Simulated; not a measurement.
# A CaSnO3/PbZrO3 heterostructure: alignment and tunnelling, part 5 of 6

Aim: the band alignment of CaSnO3/PbZrO3 and what a thin layer of the second crystal passes. The lead is CaSnO3 perovskite(001) and the layer set into it PbZrO3 perovskite(001), on a common net of side 4.06 Å (+0.0 % and -3.1 % against typed lattice constants near PBE's). Layer spacings come from each crystal relaxed along the normal on that net, and the joins take the mean spacing. The first steps treat the bulk crystals alone. PBEsol has lattice constants of its own, so the true strain differs.

PBEsol DFT, plane waves, PAW files (the session's first sound run).

So far. Step 9 (T(E) of the stack, stack CaSnO3 10 / PbZrO3 8, barrier …): At the listed wavevectors the lead's channels close after -0.12 eV and open again at +1.50 eV (grid energies). At +1.70 eV, 0.2 eV over the upper of these grid energies, the mean transmission is 4.3e-5, and at -0.32 eV it is 0.97. In the worse lead the potential repeats within 13 meV, which the program lets pass. Step 11 (Band offsets): The valence offset is +0.09 eV.

The structure was built from a prototype and need not be the compound's stable phase.

### Step 13. Relaxation

This step: PBEsol DFT, plane waves, PAW files.

The stack is relaxed at a fixed cell, since the spacings at the joins were only estimated. The total length stays as laid. The atoms in the middle of the lead are held.

File input.yaml:

```yaml
crystal:
  lattice:
    - [4.06, 0.0, 0.0]
    - [0.0, 4.06, 0.0]
    - [0.0, 0.0, 36.757572791]
  atoms:
    - { symbol: O, position: [0.5, 0.5, 0.0] }
    - { symbol: Ca, position: [0.0, 0.0, 0.0] }
    - { symbol: O, position: [0.5, 0.0, 0.0544001292] }
    - { symbol: O, position: [0.0, 0.5, 0.0544001292] }
    - { symbol: Sn, position: [0.5, 0.5, 0.0544001292] }
    - { symbol: O, position: [0.5, 0.5, 0.1088002583] }
    - { symbol: Ca, position: [0.0, 0.0, 0.1088002583] }
    - { symbol: O, position: [0.5, 0.0, 0.1632003875] }
    - { symbol: O, position: [0.0, 0.5, 0.1632003875] }
    - { symbol: Sn, position: [0.5, 0.5, 0.1632003875] }
    - { symbol: O, position: [0.5, 0.5, 0.2176005166] }
    - { symbol: Ca, position: [0.0, 0.0, 0.2176005166] }
    - { symbol: O, position: [0.5, 0.0, 0.2720006458] }
    - { symbol: O, position: [0.0, 0.5, 0.2720006458] }
    - { symbol: Sn, position: [0.5, 0.5, 0.2720006458] }
    - { symbol: O, position: [0.5, 0.5, 0.3264007749] }
    - { symbol: Ca, position: [0.0, 0.0, 0.3264007749] }
    - { symbol: O, position: [0.5, 0.0, 0.3808009041] }
    - { symbol: O, position: [0.0, 0.5, 0.3808009041] }
    - { symbol: Sn, position: [0.5, 0.5, 0.3808009041] }
    - { symbol: O, position: [0.5, 0.5, 0.4352010332] }
    - { symbol: Ca, position: [0.0, 0.0, 0.4352010332] }
    - { symbol: O, position: [0.5, 0.0, 0.4896011624] }
    - { symbol: O, position: [0.0, 0.5, 0.4896011624] }
    - { symbol: Sn, position: [0.5, 0.5, 0.4896011624] }
    - { symbol: O, position: [0.5, 0.5, 0.5453011462] }
    - { symbol: Pb, position: [0.0, 0.0, 0.5453011462] }
    - { symbol: O, position: [0.5, 0.0, 0.6023009848] }
    - { symbol: O, position: [0.0, 0.5, 0.6023009848] }
    - { symbol: Zr, position: [0.5, 0.5, 0.6023009848] }
    - { symbol: O, position: [0.5, 0.5, 0.6593008233] }
    - { symbol: Pb, position: [0.0, 0.0, 0.6593008233] }
    - { symbol: O, position: [0.5, 0.0, 0.7163006619] }
    - { symbol: O, position: [0.0, 0.5, 0.7163006619] }
    - { symbol: Zr, position: [0.5, 0.5, 0.7163006619] }
    - { symbol: O, position: [0.5, 0.5, 0.7733005005] }
    - { symbol: Pb, position: [0.0, 0.0, 0.7733005005] }
    - { symbol: O, position: [0.5, 0.0, 0.830300339] }
    - { symbol: O, position: [0.0, 0.5, 0.830300339] }
    - { symbol: Zr, position: [0.5, 0.5, 0.830300339] }
    - { symbol: O, position: [0.5, 0.5, 0.8873001776] }
    - { symbol: Pb, position: [0.0, 0.0, 0.8873001776] }
    - { symbol: O, position: [0.5, 0.0, 0.9443000161] }
    - { symbol: O, position: [0.0, 0.5, 0.9443000161] }
    - { symbol: Zr, position: [0.5, 0.5, 0.9443000161] }
kpoints:
  mp_grid: { grid: [6, 6, 1] }
scf:
  occupations: { method: fixed }
  max_iter: 120
hamiltonian:
  xc: pbesol
relax:
  f_tol: 0.03
  max_steps: 40
  constraints: [{ sites: [5, 6, 7, 8, 9, 10, 11, 12, 13, 14, 15, 16, 17, 18, 19] }]
output:
  forces: true
```

Run with:

```console
$ dft run input.yaml --threads 8 --pin off --max-ram 20480MiB --backend cpu --events-out ev --progress --plain --runs-dir out
```

Numbers of over 12 decimals in the logs are rounded to 6 here.

Output:

```text
[...]
Crystal: 45 atoms, lattice volume = 605.897 Å³
Basis set: ecut = 420 eV, 11899 PW (Γ), exchange–correlation on 60×60×500 points (8 copies of the dense FFT grid, shifted against one another)
Bands: 238, of which v1, the nominal top of the filled ones, is band 193 counted from 1 (192 counted from 0)
Symmetry: 8 space group operations
[...]
k-points: 10 of 36
[...]
SCF iter   1: F=—  HF=-117428.918964 eV  |F-HF|=—  |Δ(HF+E_count)|=         —  Δρ=1.68e-2  dr2=1.49e0  ethr=1.77e-3  ⟨swp⟩=5.4  Hψ=8247  notcnv=0  defer=420
[...]
SCF iter   7: F=-117428.552280 eV  HF=-117428.552280 eV  |F-HF|=3.21e-7  |Δ(HF+E_count)|=   5.19e-6  Δρ=2.19e-5  dr2=2.87e-6  ethr=5.83e-9  ⟨swp⟩=4.4  Hψ=6989  notcnv=0
SCF 1 converged in 7 iterations: F = -117428.552280 eV  dr2 = 2.87e-6
[...]
relax step   1: F+E_penalty+E_count = -117428.55228031 eV  Δ(F+E_penalty+E_count) = +0.000e0 eV  max|allowed force component| = 7.041e-1 eV/Å  Δτ_max = 0.0000 Å  (7 SCF iters, dr2 threshold 2.25e-5 eV, accepted)
[...]
SCF iter   6: F=-117428.572072 eV  HF=-117428.572074 eV  |F-HF|=2.09e-6  |Δ(HF+E_count)|=   8.80e-7  Δρ=3.95e-5  dr2=7.58e-6  ethr=8.03e-9  ⟨swp⟩=4.8  Hψ=7427  notcnv=0
SCF 2 converged in 6 iterations: F = -117428.572072 eV  dr2 = 7.58e-6
relax step   2: F+E_penalty+E_count = -117428.57207174 eV  Δ(F+E_penalty+E_count) = -1.979e-2 eV  max|allowed force component| = 5.109e-1 eV/Å  Δτ_max = 0.0838 Å  (6 SCF iters, dr2 threshold 3.10e-5 eV, accepted)
SCF iter   1: F=—  HF=-117428.594879 eV  |F-HF|=—  |Δ(HF+E_count)|=         —  Δρ=1.42e-3  dr2=2.32e-2  ethr=3.25e-5  ⟨swp⟩=6.1  Hψ=5407  notcnv=0  defer=429
[...]
SCF iter   5: F=-117428.589188 eV  HF=-117428.589193 eV  |F-HF|=5.02e-6  |Δ(HF+E_count)|=   3.75e-6  Δρ=4.22e-5  dr2=1.11e-5  ethr=4.23e-9  ⟨swp⟩=4.4  Hψ=7670  notcnv=0
SCF 3 converged in 5 iterations: F = -117428.589188 eV  dr2 = 1.11e-5
relax step   3: F+E_penalty+E_count = -117428.58918810 eV  Δ(F+E_penalty+E_count) = -1.712e-2 eV  max|allowed force component| = 1.135e-1 eV/Å  Δτ_max = 0.0456 Å  (5 SCF iters, dr2 threshold 1.63e-5 eV, accepted)
[...]
relax step   4: F+E_penalty+E_count = -117428.59021202 eV  Δ(F+E_penalty+E_count) = -1.024e-3 eV  max|allowed force component| = 5.325e-2 eV/Å  Δτ_max = 0.0089 Å  (7 SCF iters, accepted)
[...]
relax step   5: F+E_penalty+E_count = -117428.59053237 eV  Δ(F+E_penalty+E_count) = -3.204e-4 eV  max|allowed force component| = 4.858e-2 eV/Å  Δτ_max = 0.0059 Å  (7 SCF iters, accepted)
SCF iter   1: F=—  HF=-117428.590567 eV  |F-HF|=—  |Δ(HF+E_count)|=         —  Δρ=1.50e-4  dr2=1.49e-4  ethr=6.99e-7  ⟨swp⟩=3.6  Hψ=4103  notcnv=0  defer=429
[...]
SCF iter   5: F=-117428.590657 eV  HF=-117428.590657 eV  |F-HF|=3.86e-8  |Δ(HF+E_count)|=   7.45e-8  Δρ=3.88e-6  dr2=9.43e-8  ethr=2.59e-11  ⟨swp⟩=3.0  Hψ=9441  notcnv=0
SCF 6 converged in 5 iterations: F = -117428.590657 eV  dr2 = 9.43e-8
relax step   6: F+E_penalty+E_count = -117428.59065668 eV  Δ(F+E_penalty+E_count) = -1.243e-4 eV  max|allowed force component| = 1.989e-2 eV/Å  Δτ_max = 0.0029 Å  (5 SCF iters, accepted)
SCF converged after 5 iterations
Free energy (F): -117428.590657 eV
[...]
Internal energy: -117428.590657 eV  (E = F + TS)
E sigma→0 (E₀):  -117428.590657 eV
Fermi energy:    9.390092 eV
[...]
--- Forces (eV/Å), atoms counted from 1 ---
  atom   1  O     -0.00000000     0.00000000     0.00127018
  atom   2  Ca    -0.00000000     0.00000000    -0.00553756
  atom   3  O     -0.00000000     0.00000000     0.00474279
  atom   4  O     -0.00000000     0.00000000     0.00474279
  atom   5  Sn     0.00000000     0.00000000    -0.01164668
  atom   6  O      0.00000000     0.00000000    -0.02241265
  atom   7  Ca     0.00000000     0.00000000    -0.00733065
  atom   8  O      0.00000000     0.00000000     0.01692440
  atom   9  O      0.00000000     0.00000000     0.01692440
  atom  10  Sn    -0.00000000     0.00000000    -0.04618610
  atom  11  O      0.00000000     0.00000000     0.03572872
  atom  12  Ca    -0.00000000     0.00000000    -0.02763705
  atom  13  O      0.00000000     0.00000000     0.01895241
  atom  14  O      0.00000000     0.00000000     0.01895241
  atom  15  Sn     0.00000000     0.00000000    -0.04474478
  atom  16  O     -0.00000000     0.00000000     0.03440767
  atom  17  Ca    -0.00000000     0.00000000    -0.03734358
  atom  18  O     -0.00000000     0.00000000     0.00434057
  atom  19  O      0.00000000     0.00000000     0.00434057
  atom  20  Sn    -0.00000000     0.00000000     0.03652971
  atom  21  O     -0.00000000     0.00000000     0.00995243
  atom  22  Ca     0.00000000     0.00000000    -0.00668989
  atom  23  O      0.00000000     0.00000000     0.00403046
  atom  24  O      0.00000000     0.00000000     0.00403046
  atom  25  Sn    -0.00000000     0.00000000    -0.01059000
  atom  26  O     -0.00000000     0.00000000     0.00705797
  atom  27  Pb     0.00000000     0.00000000    -0.00537138
  atom  28  O     -0.00000000     0.00000000     0.00357631
  atom  29  O      0.00000000     0.00000000     0.00357631
  atom  30  Zr    -0.00000000     0.00000000    -0.01042111
  atom  31  O      0.00000000     0.00000000     0.00723415
  atom  32  Pb    -0.00000000     0.00000000    -0.00542236
  atom  33  O      0.00000000     0.00000000     0.00308314
  atom  34  O     -0.00000000     0.00000000     0.00308314
  atom  35  Zr    -0.00000000     0.00000000    -0.00929910
  atom  36  O      0.00000000     0.00000000     0.00719907
  atom  37  Pb     0.00000000     0.00000000    -0.00454723
  atom  38  O     -0.00000000     0.00000000     0.00270279
  atom  39  O     -0.00000000     0.00000000     0.00270279
  atom  40  Zr    -0.00000000     0.00000000    -0.00952587
  atom  41  O      0.00000000     0.00000000     0.01989241
  atom  42  Pb     0.00000000     0.00000000    -0.00466299
  atom  43  O     -0.00000000     0.00000000     0.00112744
  atom  44  O      0.00000000     0.00000000     0.00112744
  atom  45  Zr     0.00000000     0.00000000    -0.00897231
  max |Σ_I F_I| component: 1.08e-4 eV/Å
--- Relaxed structure (6 steps of the walk, 6 accepted, 0 SCFs on fresh bases) ---
  F+E_penalty+E_count = -117428.59065668 eV   max|allowed force component| = 1.989e-2 eV/Å
  atoms:
    - { symbol: O, position: [0.500000, 0.500000, -3.453826611649151e-5] }
    - { symbol: Ca, position: [0, 0.0, 0.000693235] }
    - { symbol: O, position: [0.500000, 0.0, 0.054191] }
    - { symbol: O, position: [0, 0.500000, 0.054191] }
    - { symbol: Sn, position: [0.500000, 0.500000, 0.054282] }
    - { symbol: O, position: [0.500000, 0.500000, 0.108800] }
    - { symbol: Ca, position: [0.0, 0.0, 0.108800] }
    - { symbol: O, position: [0.500000, 0.0, 0.163200] }
    - { symbol: O, position: [0.0, 0.500000, 0.163200] }
    - { symbol: Sn, position: [0.500000, 0.500000, 0.163200] }
    - { symbol: O, position: [0.500000, 0.500000, 0.217601] }
    - { symbol: Ca, position: [0.0, 0.0, 0.217601] }
    - { symbol: O, position: [0.500000, 0.0, 0.272001] }
    - { symbol: O, position: [0.0, 0.500000, 0.272001] }
    - { symbol: Sn, position: [0.500000, 0.500000, 0.272001] }
    - { symbol: O, position: [0.500000, 0.500000, 0.326401] }
    - { symbol: Ca, position: [0.0, 0.0, 0.326401] }
    - { symbol: O, position: [0.500000, 0.0, 0.380801] }
    - { symbol: O, position: [0.0, 0.500000, 0.380801] }
    - { symbol: Sn, position: [0.500000, 0.500000, 0.380801] }
    - { symbol: O, position: [0.500000, 0.500000, 0.435256] }
    - { symbol: Ca, position: [0, 0.0, 0.434695] }
    - { symbol: O, position: [0.500000, 0.0, 0.488384] }
    - { symbol: O, position: [0, 0.500000, 0.488384] }
    - { symbol: Sn, position: [0.500000, 0.500000, 0.489847] }
    - { symbol: O, position: [0.500000, 0.500000, 0.545017] }
    - { symbol: Pb, position: [0, 0.0, 0.544138] }
    - { symbol: O, position: [0.500000, 0.0, 0.602346] }
    - { symbol: O, position: [0, 0.500000, 0.602346] }
    - { symbol: Zr, position: [0.500000, 0.500000, 0.602234] }
    - { symbol: O, position: [0.500000, 0.500000, 0.658906] }
    - { symbol: Pb, position: [0, 0.0, 0.658619] }
    - { symbol: O, position: [0.500000, 0.0, 0.716076] }
    - { symbol: O, position: [0, 0.500000, 0.716076] }
    - { symbol: Zr, position: [0.500000, 0.500000, 0.716059] }
    - { symbol: O, position: [0.500000, 0.500000, 0.773057] }
    - { symbol: Pb, position: [0, 0.0, 0.772987] }
    - { symbol: O, position: [0.500000, 0.0, 0.830247] }
    - { symbol: O, position: [0, 0.500000, 0.830247] }
    - { symbol: Zr, position: [0.500000, 0.500000, 0.830102] }
    - { symbol: O, position: [0.500000, 0.500000, 0.887181] }
    - { symbol: Pb, position: [0, 0.0, 0.887538] }
    - { symbol: O, position: [0.500000, 0.0, 0.945973] }
    - { symbol: O, position: [0, 0.500000, 0.945973] }
    - { symbol: Zr, position: [0.500000, 0.500000, 0.944195] }
```

Wall time 57 s (8 threads of INTEL XEON PLATINUM 8581C at 2.10GHz (Emerald Rapids), shared host); peak memory 4.8 GiB; 7.1 min of CPU time.

The steps of the relaxation:

```tsv
step	energy less that of the first step (eV)	largest force component (eV/Å)
1	0.0000	0.7041
2	-0.0198	0.5109
3	-0.0369	0.1135
4	-0.0379	0.0532
5	-0.0383	0.0486
6	-0.0384	0.0199
```

The run keeps the 8 symmetry operations that it works with, so distortions that break them were not tested.

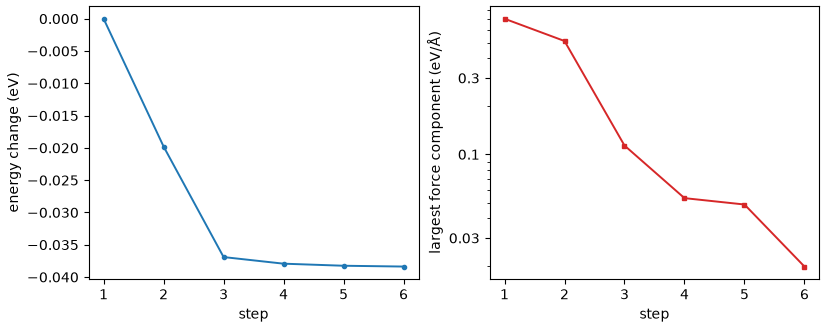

Energy and largest force along the relaxation.

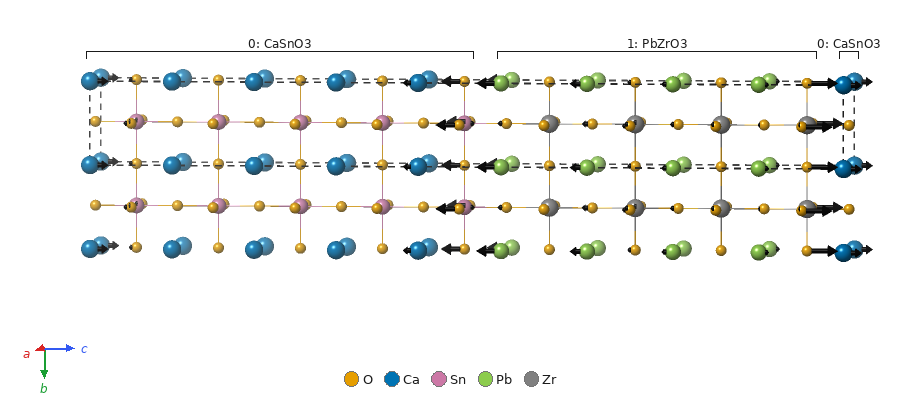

Displacements in the relaxation, exaggerated; the longest in the cell stands for 0.06 Å. 1×2×1 cells are drawn. Some periodic images of atoms are drawn too.

The atoms that moved most (Å):

```tsv
atom	dx	dy	dz	length
O44	0.000	0.000	0.061	0.061
O43	0.000	0.000	0.061	0.061
O24	0.000	0.000	-0.045	0.045
O23	0.000	0.000	-0.045	0.045
Pb27	0.000	0.000	-0.043	0.043
Ca2	0.000	0.000	0.025	0.025
Pb32	0.000	0.000	-0.025	0.025
Ca22	0.000	0.000	-0.019	0.019
```

This step gave:

| Item | Value |
| --- | --- |
| free energy | -117428.5907 eV |
| Fermi energy | 9.390 eV |

The largest force component on a free atom ends at 0.020 eV/Å.

[end of part 5 of 6]

[Logs are printed without paths, hosts, clocks, repeated set-up lines and the standing remarks that a program may print on its own settings, such as how far it seeks lower states.]

[Hosts, paths, dates, database ids (printed as entryN), source tags and the programs' standing remarks are cut or masked in the printed files.]
